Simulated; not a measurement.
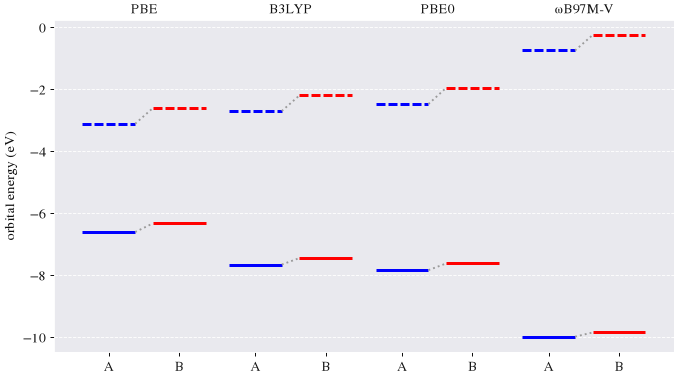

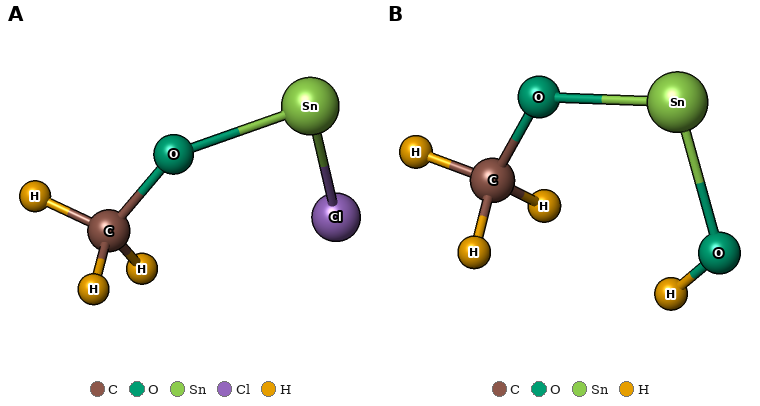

One change: A, CH₃ClOSn (SMILES C[O][Sn][Cl]), becomes B, CH₄O₂Sn (SMILES C[O][Sn][OH]). Cl on Sn is replaced by OH. HOMO (solid) and LUMO (dashed) computed in def2-TZVPP at PBE0-D4/def2-TZVP geometries, both minima by their frequencies, gas phase.

> What does the change do to HOMO and LUMO?

PBE: the HOMO rises by 0.28 eV, the LUMO rises by 0.51 eV, and the separation goes from 3.49 to 3.72 eV. B3LYP: the HOMO rises by 0.21 eV, the LUMO rises by 0.50 eV, and the separation goes from 4.96 to 5.25 eV. PBE0: the HOMO rises by 0.22 eV, the LUMO rises by 0.52 eV, and the separation goes from 5.36 to 5.66 eV. ωB97M-V: the HOMO rises by 0.14 eV, the LUMO rises by 0.50 eV, and the separation goes from 9.24 to 9.60 eV.

> Do the functionals agree on the effect?

They agree on the direction for both levels; the HOMO shift lies between 0.14 and 0.28 eV and the LUMO shift between 0.50 and 0.52 eV, while the separations themselves differ by up to 5.9 eV between functionals.

Note: core potentials past krypton; spin-orbit coupling is left out, and with Sn it can shift these values; one conformer of each flexible molecule.
